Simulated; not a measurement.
# Geometry relaxation, with input and output: ZrNbIrPt (part 1 of 3)

ZrNbIrPt (16 atoms in the cell), computed with DFT PBE, scalar-relativistic, plane waves, PAW, no spin polarisation.

The structure was built on a prototype by a generator; it need not be a known phase. It belongs to a series of runs on one base structure; here: elements placed on the hcp lattice with unlike neighbours, relaxed further on a centred mesh. Figures and captions count atoms from 1; the log counts them from 0 in places.

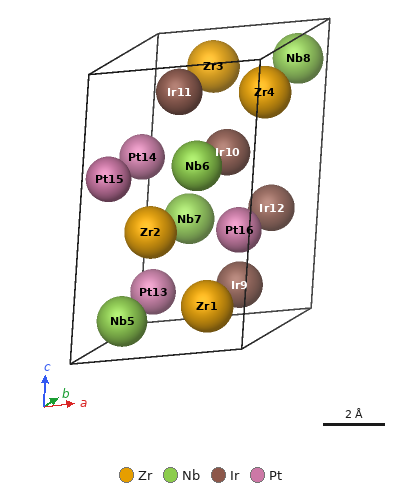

The structure as given in the input (spheres-only view of the cell of the calculation, set on other vectors, seen slightly off an axis; atoms are numbered from 1 in the order of the input). An atom can appear more than once, as a periodic image.

Key numbers

| quantity | value |
| --- | --- |
| outcome | converged |
| space group (tolerance 0.01 Å) | P1 (1) |
| electrons treated | 240 |
| free energy | −132786.3668 eV |
| Fermi energy | 19.710 eV |
| gap on the k-point mesh | none (metallic) |
| pressure | −0.01 GPa |
| final volume | 277.23 Å³ |
| largest force (length of the vector) at the end | 0.045 eV/Å |
| final cell | a = 5.803 Å, b = 5.724 Å, c = 9.793 Å, α = 81.64°, β = 99.87°, γ = 119.86° |
| hardware | 4 threads of Arm Neoverse V2, 24 GiB of memory available, shared host |
| wall time | 2.8 min (CPU time 11 min) |
| peak memory | 1.5 GiB |

Notes

Spin–orbit coupling is left out, which matters for Ir and Pt.

Input file
```yaml
crystal:
  lattice:
    - [2.9312623437, -4.9777062246, -0.4779756412]
    - [2.8858898408, 4.9515103978, 0.4170250154]
    - [-0.0975210017, 0.8267661951, 9.6697251546]
  atoms:
    - { symbol: Zr, position: [0.8008811851, 0.7030848978, 0.1349913334] }
    - { symbol: Zr, position: [0.6784450479, 0.2956367318, 0.39377411] }
    - { symbol: Zr, position: [0.1431573367, 0.3926592875, 0.8863170734] }
    - { symbol: Zr, position: [0.6225718676, 0.8920773712, 0.839272225] }
    - { symbol: Nb, position: [0.7731228348, 0.1985408569, 0.1049779578] }
    - { symbol: Nb, position: [0.8867609972, 0.6236286288, 0.6360755739] }
    - { symbol: Nb, position: [0.1838799846, 0.3228432545, 0.3699444888] }
    - { symbol: Nb, position: [0.1414470032, 0.8843286737, 0.8882954996] }
    - { symbol: Ir, position: [0.2895457763, 0.6851299861, 0.1381671558] }
    - { symbol: Ir, position: [0.3791127428, 0.5965151073, 0.6129096033] }
    - { symbol: Ir, position: [0.6177005299, 0.387017024, 0.8658097853] }
    - { symbol: Ir, position: [0.173003867, 0.7973155555, 0.3811063621] }
    - { symbol: Pt, position: [0.2998102694, 0.1843248465, 0.1407933176] }
    - { symbol: Pt, position: [0.3812495019, 0.1009555702, 0.6227608781] }
    - { symbol: Pt, position: [0.9171173089, 0.1224286003, 0.620128751] }
    - { symbol: Pt, position: [0.679447986, 0.8130921609, 0.3758387432] }
  symmetry: { detect: false }
basis:
  ecutwfc: 420
kpoints:
  mp_grid: { grid: [4, 4, 2] }
hamiltonian:
  xc: pbe
scf:
  occupations: { method: gaussian, width: 0.1 }
  lower_state_search: "off"
output:
  forces: true
  stress: true
  eigenvalues: true
relax:
  adjacent_minimum: "off"
  f_tol: 0.04
  max_steps: 25
  cell: { stress_tol: 0.3 }
```

Run as:
```bash
dft run input.yaml --threads 4 --pin off --max-ram 9216MiB --backend cpu --events-out ev --progress --plain --runs-dir out
```

What the program printed
```
Engine: dft, aarch64-unknown-linux-gnu
Pseudopotentials: kind: paw
Pseudopotential: Zr, paw, valence charge 12, recommended cutoff 420 eV (normal), Zr.paw
Pseudopotential: Nb, paw, valence charge 13, recommended cutoff 420 eV (normal), Nb.paw
Pseudopotential: Ir, paw, valence charge 17, recommended cutoff 420 eV (normal), Ir.paw
Pseudopotential: Pt, paw, valence charge 18, recommended cutoff 420 eV (normal), Pt.paw
Functional definition: PBE
  parameter kappa = 0.804
  parameter beta = 0.06672455060314922
  exchange = pbe_x(kappa = kappa, mu = beta*pi^2/3)
  correlation = pbe_c(beta = beta)
Crystal: 16 atoms, lattice volume = 277.075 Å³
Basis set: ecut = 420 eV, 5429 PW (Γ), exchange–correlation on 80×80×144 points (8 copies of the dense FFT grid, shifted against one another)
Bands: 144, of which v1, the nominal top of the filled ones, is band 120 counted from 1 (119 counted from 0)
Symmetry: 1 space group operations
k-points: 20 of 32 (time reversal used)
Non-local potential: Zr, projectors of the file, l = 0: 3, l = 1: 2, l = 2: 2, l = 3: 2
Non-local potential: Nb, projectors of the file, l = 0: 3, l = 1: 2, l = 2: 2, l = 3: 1
Non-local potential: Ir, projectors of the file, l = 0: 3, l = 1: 2, l = 2: 2, l = 3: 1
Non-local potential: Pt, projectors of the file, l = 0: 3, l = 1: 2, l = 2: 2, l = 3: 1
PAW form: soft (Blöchl's): semilocal exchange-correlation on the pseudo side does not see the compensation charge
PAW one-centre angular grid: Zr, 590 points (default); XC on 64 Gauss nodes
PAW one-centre angular grid: Nb, 590 points (default); XC on 64 Gauss nodes
PAW one-centre angular grid: Ir, 590 points (default); XC on 64 Gauss nodes
PAW one-centre angular grid: Pt, 590 points (default); XC on 64 Gauss nodes
Initial density: superposition of atomic densities (neutral atoms: chi_scale 0, normalization atom), corrected by the library's trained network
Initial wavefunctions: pseudopotential atomic-orbital guess
Functional: x = pbe(κ = 0.804, μ = 0.2195149727645171), c = pbe(β = 0.06672455060314922)
SCF iter   1: F=—  HF=-132786.350378 eV  |F-HF|=—  |Δ(HF+E_count)|=         —  Δρ=7.19e-3  dr2=3.72e-1  ethr=1.77e-3  ⟨swp⟩=4.6  Hψ=8572  notcnv=0
preconditioner: auto → Kerker (q_TF=auto, 2.664 Å⁻¹)  [metal: Δε(μ)=0.023 eV  Ē_g=4.978 eV  σ=0.100 eV  W_gap=0.13  n_scr=92 (ndim 8)  ℏωp=23.6 eV  f_vac=0.000  D(μ)=11.76/eV (n_scr^D=110)]
SCF iter   2: F=—  HF=-132786.345238 eV  |F-HF|=—  |Δ(HF+E_count)|=   5.14e-3  Δρ=4.08e-3  dr2=1.42e-1  ethr=1.55e-4  ⟨swp⟩=1.0  Hψ=3320  notcnv=0
SCF iter   3: F=—  HF=-132786.337872 eV  |F-HF|=—  |Δ(HF+E_count)|=   7.37e-3  Δρ=5.87e-4  dr2=4.14e-3  ethr=5.90e-5  ⟨swp⟩=2.0  Hψ=2771  notcnv=0
SCF iter   4: F=—  HF=-132786.337478 eV  |F-HF|=—  |Δ(HF+E_count)|=   3.94e-4  Δρ=1.62e-4  dr2=3.73e-4  ethr=1.72e-6  ⟨swp⟩=2.4  Hψ=3155  notcnv=0
SCF iter   5: F=—  HF=-132786.337454 eV  |F-HF|=—  |Δ(HF+E_count)|=   2.36e-5  Δρ=4.96e-5  dr2=1.86e-5  ethr=1.55e-7  ⟨swp⟩=1.8  Hψ=2771  notcnv=0
SCF iter   6: F=—  HF=-132786.338019 eV  |F-HF|=—  |Δ(HF+E_count)|=   5.65e-4  Δρ=1.20e-5  dr2=6.90e-7  ethr=7.77e-9  ⟨swp⟩=2.2  Hψ=3626  notcnv=0
SCF iter   7: F=-132786.338019 eV  HF=-132786.338019 eV  |F-HF|=1.43e-8  |Δ(HF+E_count)|=   3.53e-8  Δρ=2.69e-6  dr2=3.05e-8  ethr=4.17e-11  ⟨swp⟩=8.2  Hψ=10888  notcnv=0
SCF 1 converged in 7 iterations: F = -132786.338019 eV  dr2 = 3.05e-8
  greatest PAW one-centre occupation: 1.000 electrons in one spin orbital (limit 2), on the Pt atom at site 12 (counted from 0), in its partial waves of l = 0
relax step   1: F+E_penalty+E_count = -132786.33801944 eV  Δ(F+E_penalty+E_count) = +0.000e0 eV  max|allowed force component| = 2.018e-1 eV/Å  Δτ_max = 0.0000 Å  P = -0.097 GPa  Ω = 277.075 Å³  (7 SCF iters, dr2 threshold 1.00e-7 eV, accepted)
Crystal: 16 atoms, lattice volume = 275.375 Å³
Basis set: ecut = 420 eV, 5399 PW (Γ), exchange–correlation on 80×80×144 points (8 copies of the dense FFT grid, shifted against one another)
Initial density: handed on by an earlier stage of this run
Initial wavefunctions: those handed on with the density
iter 1 solved again at ethr=4.73e-4 eV; its pass at ethr=3.10e-3 eV (dr2=1.14e0 eV) is discarded
SCF iter   1: F=—  HF=-132786.416938 eV  |F-HF|=—  |Δ(HF+E_count)|=         —  Δρ=8.90e-3  dr2=1.17e0  ethr=4.73e-4  ⟨swp⟩=1.0  Hψ=10863  notcnv=0
preconditioner: auto → Kerker (q_TF=auto, 2.666 Å⁻¹)  [metal: Δε(μ)=0.008 eV  Ē_g=4.976 eV  σ=0.100 eV  W_gap=0.04  n_scr=92 (ndim 8)  ℏωp=23.7 eV  f_vac=0.000  D(μ)=11.26/eV (n_scr^D=98)]
SCF iter   2: F=—  HF=-132786.362840 eV  |F-HF|=—  |Δ(HF+E_count)|=   5.41e-2  Δρ=4.88e-3  dr2=4.18e-1  ethr=4.73e-4  ⟨swp⟩=1.0  Hψ=2880  notcnv=0
SCF iter   3: F=—  HF=-132786.332712 eV  |F-HF|=—  |Δ(HF+E_count)|=   3.01e-2  Δρ=7.97e-4  dr2=1.01e-2  ethr=1.74e-4  ⟨swp⟩=1.0  Hψ=2880  notcnv=0
SCF iter   4: F=—  HF=-132786.331710 eV  |F-HF|=—  |Δ(HF+E_count)|=   1.00e-3  Δρ=2.16e-4  dr2=6.70e-4  ethr=4.21e-6  ⟨swp⟩=2.0  Hψ=2996  notcnv=0
SCF iter   5: F=—  HF=-132786.332222 eV  |F-HF|=—  |Δ(HF+E_count)|=   5.12e-4  Δρ=6.14e-5  dr2=3.00e-5  ethr=2.79e-7  ⟨swp⟩=2.4  Hψ=3550  notcnv=0
SCF iter   6: F=-132786.332218 eV  HF=-132786.332219 eV  |F-HF|=5.97e-7  |Δ(HF+E_count)|=   2.68e-6  Δρ=1.53e-5  dr2=1.02e-6  ethr=6.67e-10  ⟨swp⟩=5.5  Hψ=10780  notcnv=0
SCF 2 converged in 6 iterations: F = -132786.332218 eV  dr2 = 1.02e-6
relax step   2: F+E_penalty+E_count = -132786.33221832 eV  Δ(F+E_penalty+E_count) = +5.801e-3 eV  max|allowed force component| = 4.219e-1 eV/Å  Δτ_max = 0.0708 Å  P = +0.742 GPa  Ω = 275.375 Å³  energy of the carried Pulay correction = +5.458e-4 eV  (6 SCF iters, dr2 threshold 1.60e-6 eV, rejected (line search))
Crystal: 16 atoms, lattice volume = 276.907 Å³
Basis set: ecut = 420 eV, 5433 PW (Γ), exchange–correlation on 80×80×144 points (8 copies of the dense FFT grid, shifted against one another)
iter 1 solved again at ethr=2.00e-4 eV; its pass at ethr=3.10e-3 eV (dr2=4.80e-1 eV) is discarded
SCF iter   1: F=—  HF=-132786.390669 eV  |F-HF|=—  |Δ(HF+E_count)|=         —  Δρ=5.20e-3  dr2=4.74e-1  ethr=2.00e-4  ⟨swp⟩=1.0  Hψ=9974  notcnv=0
preconditioner: auto → Kerker (q_TF=auto, 2.664 Å⁻¹)  [metal: Δε(μ)=0.017 eV  Ē_g=5.006 eV  σ=0.100 eV  W_gap=0.09  n_scr=92 (ndim 8)  ℏωp=23.6 eV  f_vac=0.000  D(μ)=12.24/eV (n_scr^D=112)]
SCF iter   2: F=—  HF=-132786.369636 eV  |F-HF|=—  |Δ(HF+E_count)|=   2.10e-2  Δρ=2.84e-3  dr2=1.70e-1  ethr=1.97e-4  ⟨swp⟩=1.0  Hψ=2880  notcnv=0
SCF iter   3: F=—  HF=-132786.357403 eV  |F-HF|=—  |Δ(HF+E_count)|=   1.22e-2  Δρ=4.84e-4  dr2=3.83e-3  ethr=7.09e-5  ⟨swp⟩=1.0  Hψ=2880  notcnv=0
SCF iter   4: F=—  HF=-132786.356998 eV  |F-HF|=—  |Δ(HF+E_count)|=   4.05e-4  Δρ=1.33e-4  dr2=2.41e-4  ethr=1.59e-6  ⟨swp⟩=2.0  Hψ=3043  notcnv=0
SCF iter   5: F=—  HF=-132786.356987 eV  |F-HF|=—  |Δ(HF+E_count)|=   1.10e-5  Δρ=3.50e-5  dr2=8.07e-6  ethr=1.00e-7  ⟨swp⟩=2.2  Hψ=3472  notcnv=0
SCF iter   6: F=—  HF=-132786.357536 eV  |F-HF|=—  |Δ(HF+E_count)|=   5.49e-4  Δρ=9.02e-6  dr2=4.46e-7  ethr=3.36e-9  ⟨swp⟩=2.0  Hψ=4182  notcnv=0
SCF iter   7: F=—  HF=-132786.357536 eV  |F-HF|=—  |Δ(HF+E_count)|=   3.82e-8  Δρ=2.36e-6  dr2=4.02e-8  ethr=1.86e-10  ⟨swp⟩=2.5  Hψ=4779  notcnv=0
SCF iter   8: F=-132786.357536 eV  HF=-132786.357536 eV  |F-HF|=1.40e-9  |Δ(HF+E_count)|=   4.07e-9  Δρ=6.09e-7  dr2=1.97e-9  ethr=2.40e-12  ⟨swp⟩=6.0  Hψ=9884  notcnv=0
SCF 3 converged in 8 iterations: F = -132786.357536 eV  dr2 = 1.97e-9
relax step   3: F+E_penalty+E_count = -132786.35753642 eV  Δ(F+E_penalty+E_count) = -1.952e-2 eV  max|allowed force component| = 4.992e-2 eV/Å  Δτ_max = 0.0345 Å  P = -0.178 GPa  Ω = 276.907 Å³  energy of the carried Pulay correction = +5.379e-5 eV  (8 SCF iters, accepted)
Crystal: 16 atoms, lattice volume = 276.481 Å³
Basis set: ecut = 420 eV, 5419 PW (Γ), exchange–correlation on 80×80×144 points (8 copies of the dense FFT grid, shifted against one another)
iter 1 solved again at ethr=3.78e-5 eV; its pass at ethr=3.10e-3 eV (dr2=9.07e-2 eV) is discarded
SCF iter   1: F=—  HF=-132786.364273 eV  |F-HF|=—  |Δ(HF+E_count)|=         —  Δρ=4.04e-3  dr2=1.01e-1  ethr=3.78e-5  ⟨swp⟩=1.9  Hψ=10325  notcnv=0
preconditioner: auto → Kerker (q_TF=auto, 2.665 Å⁻¹)  [metal: Δε(μ)=0.002 eV  Ē_g=4.993 eV  σ=0.100 eV  W_gap=0.01  n_scr=92 (ndim 8)  ℏωp=23.6 eV  f_vac=0.000  D(μ)=12.08/eV (n_scr^D=112)]
SCF iter   2: F=—  HF=-132786.357907 eV  |F-HF|=—  |Δ(HF+E_count)|=   6.37e-3  Δρ=2.30e-3  dr2=3.48e-2  ethr=3.78e-5  ⟨swp⟩=1.0  Hψ=2880  notcnv=0
SCF iter   3: F=—  HF=-132786.354445 eV  |F-HF|=—  |Δ(HF+E_count)|=   3.46e-3  Δρ=2.68e-4  dr2=3.66e-4  ethr=1.45e-5  ⟨swp⟩=2.2  Hψ=3868  notcnv=0
SCF iter   4: F=—  HF=-132786.354407 eV  |F-HF|=—  |Δ(HF+E_count)|=   3.82e-5  Δρ=6.01e-5  dr2=3.29e-5  ethr=1.52e-7  ⟨swp⟩=2.3  Hψ=4233  notcnv=0
SCF iter   5: F=—  HF=-132786.354957 eV  |F-HF|=—  |Δ(HF+E_count)|=   5.51e-4  Δρ=1.76e-5  dr2=2.15e-6  ethr=1.37e-8  ⟨swp⟩=1.1  Hψ=2881  notcnv=0
SCF iter   6: F=-132786.354957 eV  HF=-132786.354957 eV  |F-HF|=5.62e-8  |Δ(HF+E_count)|=   2.62e-7  Δρ=4.78e-6  dr2=9.73e-8  ethr=6.49e-11  ⟨swp⟩=5.8  Hψ=10912  notcnv=0
SCF 4 converged in 6 iterations: F = -132786.354957 eV  dr2 = 9.73e-8
relax step   4: F+E_penalty+E_count = -132786.35495674 eV  Δ(F+E_penalty+E_count) = +2.580e-3 eV  max|allowed force component| = 1.201e-1 eV/Å  Δτ_max = 0.0553 Å  P = +0.295 GPa  Ω = 276.481 Å³  energy of the carried Pulay correction = +1.904e-4 eV  (6 SCF iters, dr2 threshold 1.56e-7 eV, rejected (line search))
Crystal: 16 atoms, lattice volume = 276.656 Å³
iter 1 solved again at ethr=1.81e-5 eV; its pass at ethr=3.10e-3 eV (dr2=4.33e-2 eV) is discarded
SCF iter   1: F=—  HF=-132786.365608 eV  |F-HF|=—  |Δ(HF+E_count)|=         —  Δρ=2.54e-3  dr2=4.34e-2  ethr=1.81e-5  ⟨swp⟩=1.7  Hψ=9663  notcnv=0
preconditioner: auto → Kerker (q_TF=auto, 2.664 Å⁻¹)  [metal: Δε(μ)=0.015 eV  Ē_g=4.989 eV  σ=0.100 eV  W_gap=0.09  n_scr=92 (ndim 8)  ℏωp=23.6 eV  f_vac=0.000  D(μ)=11.82/eV (n_scr^D=110)]
SCF iter   2: F=—  HF=-132786.362972 eV  |F-HF|=—  |Δ(HF+E_count)|=   2.64e-3  Δρ=1.43e-3  dr2=1.47e-2  ethr=1.81e-5  ⟨swp⟩=1.0  Hψ=2880  notcnv=0
SCF iter   3: F=—  HF=-132786.361613 eV  |F-HF|=—  |Δ(HF+E_count)|=   1.36e-3  Δρ=1.74e-4  dr2=2.52e-4  ethr=6.12e-6  ⟨swp⟩=1.9  Hψ=3945  notcnv=0
SCF iter   4: F=—  HF=-132786.361578 eV  |F-HF|=—  |Δ(HF+E_count)|=   3.45e-5  Δρ=3.93e-5  dr2=2.91e-5  ethr=1.05e-7  ⟨swp⟩=1.2  Hψ=3039  notcnv=0
SCF iter   5: F=—  HF=-132786.361588 eV  |F-HF|=—  |Δ(HF+E_count)|=   9.58e-6  Δρ=1.32e-5  dr2=1.90e-6  ethr=1.21e-8  ⟨swp⟩=1.1  Hψ=2881  notcnv=0
SCF iter   6: F=—  HF=-132786.362154 eV  |F-HF|=—  |Δ(HF+E_count)|=   5.66e-4  Δρ=3.66e-6  dr2=5.95e-8  ethr=7.91e-10  ⟨swp⟩=1.9  Hψ=3000  notcnv=0
SCF iter   7: F=-132786.362154 eV  HF=-132786.362154 eV  |F-HF|=3.67e-9  |Δ(HF+E_count)|=   2.88e-9  Δρ=8.80e-7  dr2=5.20e-9  ethr=2.40e-12  ⟨swp⟩=5.2  Hψ=10353  notcnv=0
SCF 5 converged in 7 iterations: F = -132786.362154 eV  dr2 = 5.20e-9
relax step   5: F+E_penalty+E_count = -132786.36215376 eV  Δ(F+E_penalty+E_count) = -4.617e-3 eV  max|allowed force component| = 5.871e-2 eV/Å  Δτ_max = 0.0270 Å  P = +0.052 GPa  Ω = 276.656 Å³  energy of the carried Pulay correction = +1.343e-4 eV  (7 SCF iters, accepted)
Crystal: 16 atoms, lattice volume = 277.287 Å³
Basis set: ecut = 420 eV, 5461 PW (Γ), exchange–correlation on 80×80×144 points (8 copies of the dense FFT grid, shifted against one another)
iter 1 solved again at ethr=8.50e-5 eV; its pass at ethr=3.10e-3 eV (dr2=2.04e-1 eV) is discarded
```
